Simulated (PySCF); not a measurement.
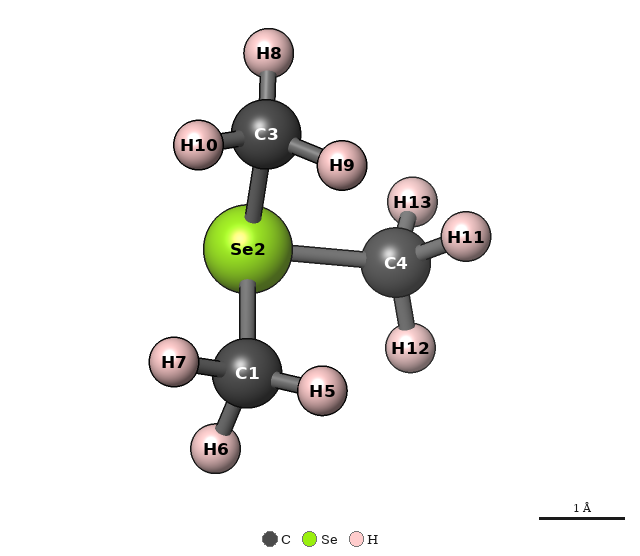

Orthographic view with a scale bar. State: charge +1, singlet. Geometry: a distorted geometry made from a computed GFN2-xTB structure, not a minimum.

Write Cartesian coordinates in Å in the frame of the picture: x to the right, y up, z towards the viewer, origin at the mean of the atomic positions.

```xyz
13
C3H9Se
C   -0.69  -1.34   0.51
Se  -0.67   0.12  -0.61
C   -0.46   1.47   0.69
C    1.07  -0.04  -1.22
H    0.20  -1.55   1.07
H   -1.06  -2.23  -0.14
H   -1.55  -1.21   1.24
H   -0.43   2.43   0.18
H    0.44   1.11   1.27
H   -1.26   1.35   1.33
H    1.90   0.27  -0.53
H    1.24  -1.04  -1.72
H    1.27   0.68  -2.05
```

The PBE0/pcSseg-1 NMR shielding run behind this (13 atoms in its input) took 19 s (wall time) on one thread (processor not recorded).
